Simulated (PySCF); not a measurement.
**C$_{2}$H$_{7}$BF$_{2}$OSi (SMILES COC[SiH2]B(F)F): density, localisation and related maps**

Input

```
{"job": {"kind": "nmr", "xc": "PBE0", "basis": "pcSseg-1"}, "charge": 0, "multiplicity": 1}
C     -1.769554    -1.364555     0.543037
O     -0.693190    -0.686716    -0.050273
C     -0.549141     0.650983     0.396335
Si     0.958596     1.289277    -0.596493
B      2.386952    -0.082839    -0.448347
F      3.000826    -0.628430    -1.481342
F      2.843243    -0.552330     0.697739
H     -2.720924    -0.864597     0.321831
H     -1.780609    -2.369668     0.125537
H     -1.647950    -1.421604     1.632152
H     -0.381924     0.672379     1.482353
H     -1.467044     1.219014     0.199833
H      0.508751     1.534431    -1.972402
H      1.311289     2.604184    -0.032049
```

Command:

```sh
OMP_NUM_THREADS=1 python probes_run.py task.json out
```

Geometry: GFN2-xTB.

Theory: PBE0/pcSseg-1, SCF density, gas phase, non-relativistic in PySCF 2.14.0.

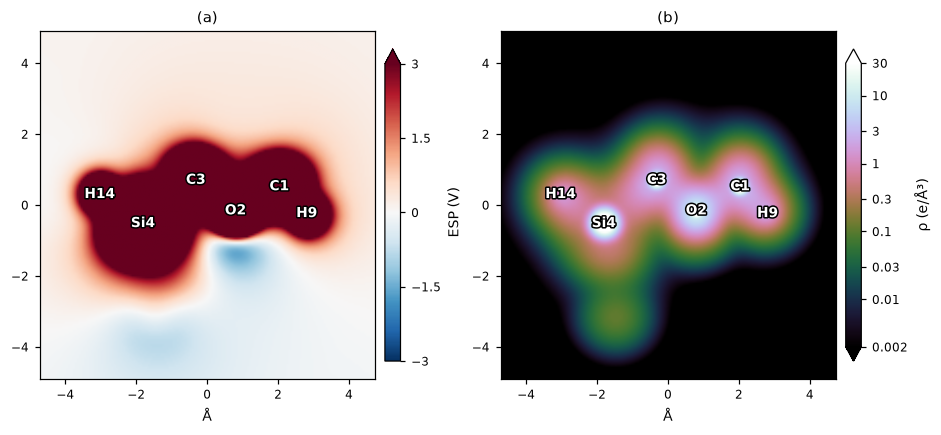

Figure 1. (a) molecular electrostatic potential; (b) electron density on the plane of atoms O2, C1 and H9.

**Read the bonding off the picture.**

The section cuts through C, O, Si and H sites.
C–O (1.40 Å): ρ is about 2.1 e/Å³ halfway, with its minimum of 1.8 e/Å³ about 0.5 Å from C.
C–Si (1.91 Å): ρ at the midpoint is about 0.92 e/Å³.
C–H (1.09 Å): ρ is about 2.1 e/Å³ halfway.
Si–H (1.47 Å): the density is about 0.78 e/Å³ at the midpoint.
In this plane, outside the dense part of the molecule, the potential is most negative (−1.6 V) near O2.

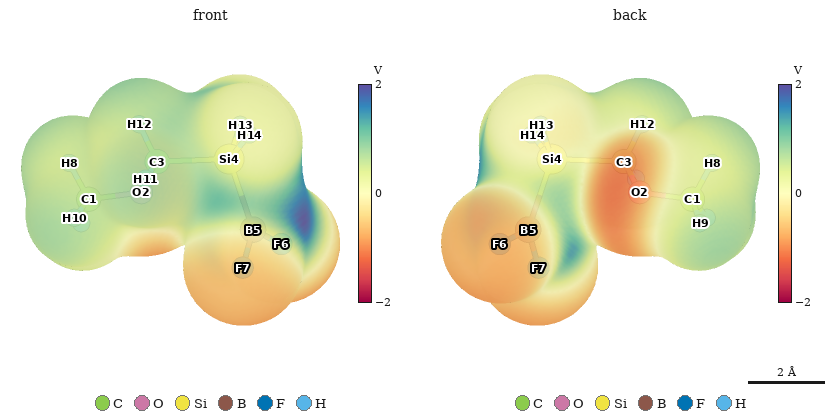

Figure 2. The molecular electrostatic potential painted on the density surface at 0.002 e/bohr³, seen from the front and from behind; the colour scale runs from red (negative) to blue (positive).

**Which sites attract a positive test charge, and which a negative one?**

A positive charge is drawn to the negative regions and a negative charge to the positive ones. The most negative region (about −1.1 V, or −25 kcal/mol for a unit charge) lies over O2, the most positive (about +1.8 V, or +42 kcal/mol for a unit charge) over B5. O2 is a likely acceptor of a hydrogen bond.

**What dipole moment does the calculation give?**

Its dipole moment is 2.45 D.

Run time: the PBE0/pcSseg-1 NMR shielding run behind this (14 atoms in its input) took 17 s of wall time on one thread of AMD EPYC 9R14, with a peak memory of 0.74 GiB. The host was shared with other jobs.
